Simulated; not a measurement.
## Electronic structure of CH5AlBNO in real space

Input file:

```
crystal:
  periodic: [false, false, false]
  atoms:
    - { symbol: "N", position_ang: [-1.6609, -1.5057, 0.4308] }
    - { symbol: B, position_ang: [-0.2049, -1.6518, 0.3569] }
    - { symbol: Al, position_ang: [0.9909, -0.1272, -0.3426] }
    - { symbol: C, position_ang: [1.125, 1.8034, -0.2177] }
    - { symbol: O, position_ang: [1.4039, 1.28, -1.4933] }
    - { symbol: H, position_ang: [-1.8921, -0.6078, 1.0152] }
    - { symbol: H, position_ang: [-2.0038, -1.2237, -0.5429] }
    - { symbol: H, position_ang: [0.3169, -2.6518, 0.7037] }
    - { symbol: H, position_ang: [0.0896, 2.3547, -0.2135] }
    - { symbol: H, position_ang: [1.9185, 2.2788, 0.3063] }
basis:
  gaussian: { orbitals: "6-31G*" }
hamiltonian:
  xc: pbe
relax:
  f_tol: 0.02
  max_steps: 50
output:
  orbitals: {}
```

Command:

```sh
dft run input.yaml --threads 2 --pin off --max-ram 3072MiB --backend cpu --events-out ev --progress --plain --runs-dir out
```

The fields are those of the run's last geometry, not of the input's.

The calculation used RKS PBE/6-31G*.

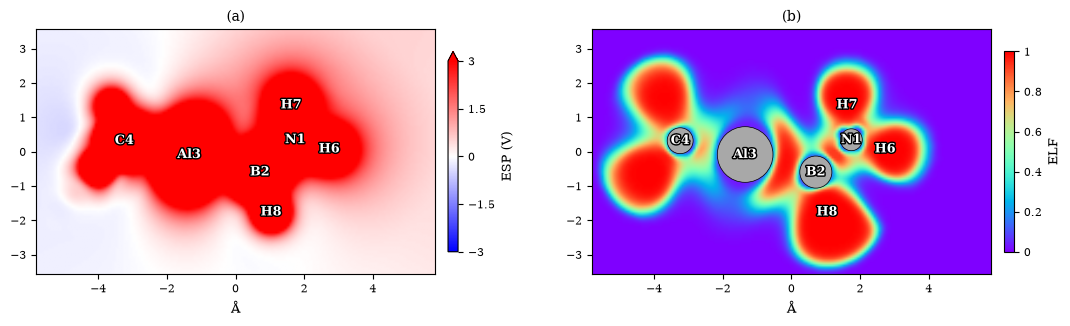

Figure 1. (a) molecular electrostatic potential; (b) ELF on the plane of atoms H6, N1 and H7. Grey discs cover the atomic cores in the ELF map.

Interpret the plot.

Atoms in the plane: N, B, Al, C and H. B–N (1.40 Å): the ELF peaks at about 0.90 between the atoms (a short, strongly polar bond). C–Al (1.94 Å): the ELF peaks at about 0.80 in the valence shell of C, 0.7 Å from its nucleus, and is about 0.55 at the midpoint. Al–B (2.12 Å): the ELF peaks at about 1 between the atoms; localised, covalent bonding. N–H (1.02 Å): the ELF climbs to about 1 towards the hydrogen, as it does in any bond to H; an ordinary covalent bond to hydrogen. In this plane, outside the dense part of the molecule, the potential is most negative (−0.5 V) near H10, which lies off the plane.

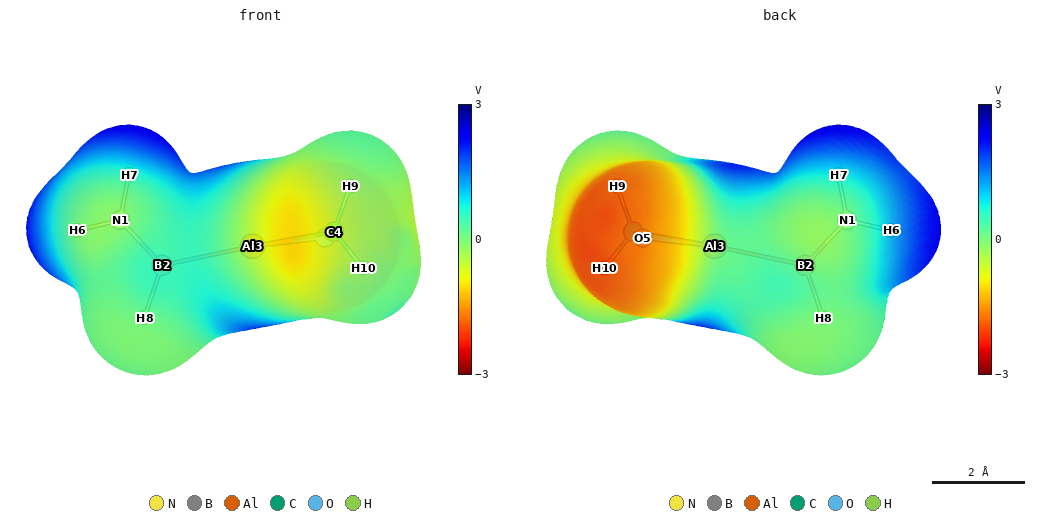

Figure 2. The electrostatic potential painted on the density surface at 0.002 e/bohr³, seen from the front and from behind; red is negative and blue positive.

Which sites attract a positive test charge, and which a negative one?

A positive charge is drawn to the negative regions and a negative charge to the positive ones. The most negative region (about −2.1 V) lies over O5, the most positive (about +2.4 V) over H6 and H7. O5 is a likely acceptor of a hydrogen bond.

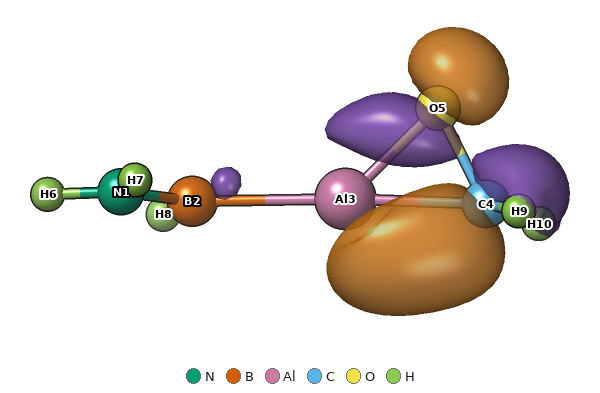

Figure 3. One frontier orbital at ±0.15 Å⁻³ᐟ² (orange and purple are the two phases), seen from one side.

Which orbital is it: HOMO or LUMO?

The HOMO, at −4.48 eV. By Hirshfeld shares it lies mainly on O5 (about 30 %), C4 (about 30 %) and Al3 (about 25 %).

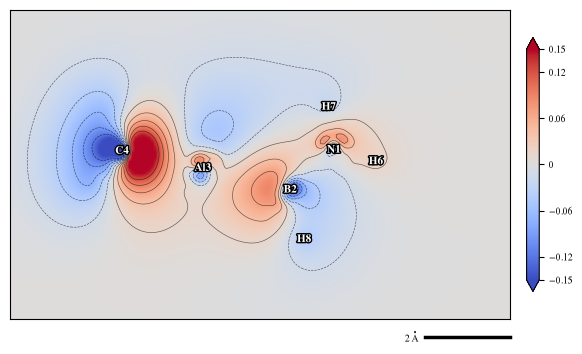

Figure 4. One frontier orbital on the plane of atoms B2, N1 and H6 (values in Å⁻³ᐟ²; the overall sign is arbitrary).

Which orbital is it: HOMO or LUMO?

The LUMO, at −1.86 eV. It lies mainly on B2 (about 40 %), Al3 (about 30 %), N1 (about 15 %) and C4 (about 5 %).

Time and hardware: the PBE/6-31G* relaxation behind this (10 atoms in its input) took 22 s of wall time on 2 threads of AMD EPYC 9R45 (Zen 5), with a peak memory of 0.19 GiB. The host was shared, so the time is rough. The program was a development build.
